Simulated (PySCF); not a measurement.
# Atomic calculation for Eu⁺

Eu⁺, configuration 1s2 2s2 2p6 3s2 3p6 3d10 4s2 4p6 4d10 4f7 5s2 5p6 6s1, multiplicity 9. Computed at this level: unrestricted CAM-B3LYP, cc-pVDZ-X2C, spin-free X2C-1e, Gaussian nucleus (PySCF).

**Input file**
```python
from pyscf import gto, scf, dft, mp, cc
import basis_set_exchange as bse
mol = gto.M(atom="Eu 0 0 0", charge=1, spin=8, symmetry="D2h",
            basis=gto.basis.parse(bse.get_basis("cc-pVDZ-X2C", elements=["Eu"], fmt="nwchem", header=False)),
            nucmod="G")
mf = dft.UKS(mol, xc="CAMB3LYP").sfx2c1e()
mf.irrep_nelec = {'Ag': (10, 9), 'B1g': (2, 2), 'B2g': (2, 2), 'B3g': (2, 2), 'Au': (1, 0), 'B1u': (6, 4), 'B2u': (6, 4), 'B3u': (6, 4)}
mf.kernel()
```

The script is an equivalent of what the driver set up; the driver started from orbitals of its own, so the log can be shorter than this script's would be, and it computed the properties (radii, ⟨L²⟩, response) afterwards. It held the occupations shell by shell, which the script's counts by irreducible representation don't always enforce.

Hardware: 1 CPU thread, shared host.

Launched within a batch (the task file carries these settings):
```bash
OMP_NUM_THREADS=1 python <driver script> TASK.json OUT
```

**Log (extracts)**
```
damping factor = 0
level_shift factor = 0
DIIS = <class 'pyscf.scf.diis.CDIIS'>
diis_start_cycle = 1
diis_space = 10
diis_damp = 0
SCF conv_tol = 1e-09
SCF conv_tol_grad = None
number electrons alpha = 35  beta = 27
XC functionals = CAMB3LYP
    T. Yanai, D. P. Tew, and N. C. Handy.,  Chem. Phys. Lett. 393, 51 (2004)
cycle= 1 E= -10843.9804696935  delta_E= -0.0113  |g|= 0.18  |ddm|= 0.411
cycle= 2 E= -10843.9771145655  delta_E= 0.00336  |g|= 0.23  |ddm|= 0.289
cycle= 3 E= -10843.9848516846  delta_E= -0.00774  |g|= 0.0135  |ddm|= 0.134
cycle= 4 E= -10843.9848846128  delta_E= -3.29e-05  |g|= 0.000705  |ddm|= 0.04
cycle= 5 E= -10843.9848849218  delta_E= -3.09e-07  |g|= 5.22e-05  |ddm|= 0.00776
cycle= 6 E= -10843.9848849283  delta_E= -6.57e-09  |g|= 5.54e-06  |ddm|= 0.00184
cycle= 7 E= -10843.9848849284  delta_E= -6.37e-11  |g|= 7.6e-07  |ddm|= 0.00017
converged SCF energy = -10843.9848849284  <S^2> = 20.003993  2S+1 = 9.0008872
```

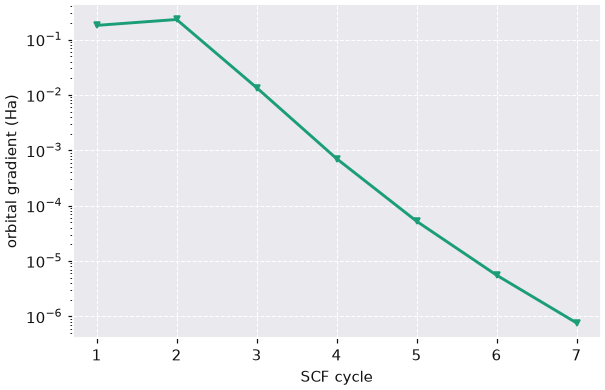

*Convergence: orbital gradient against the SCF cycle.*

The residual falls almost steadily, with no more than small rises or pauses. It goes from 0.18 to 7.6×10⁻⁷ in 7 steps.

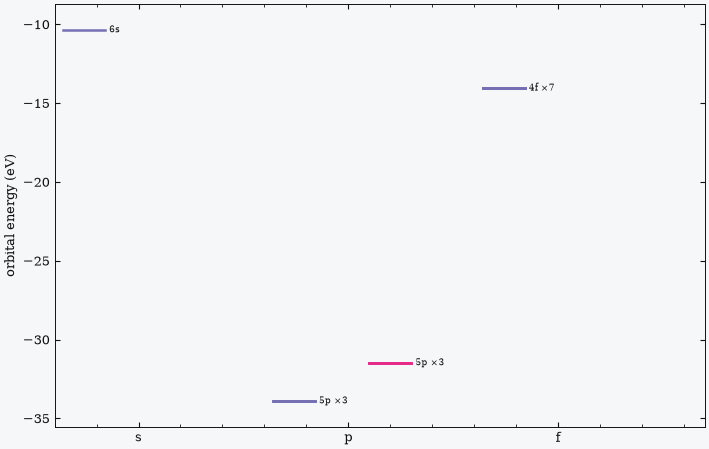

*Orbital energies of the mean field, from the top down to −33.9 eV, by angular momentum, α spin at the left of each column and β at the right; ×n counts the orbitals under one label.*

The highest filled orbital is 6s α at −10.3 eV, the lowest empty one s β at −6.70 eV.

**Results in brief**

| quantity | value |
| --- | --- |
| outcome | converged |
| total energy | −10843.9849 hartree |
| ⟨S²⟩ | 20.004 |
| SCF iterations | 7 |
| CPU time | 14 s (integrals apart) |
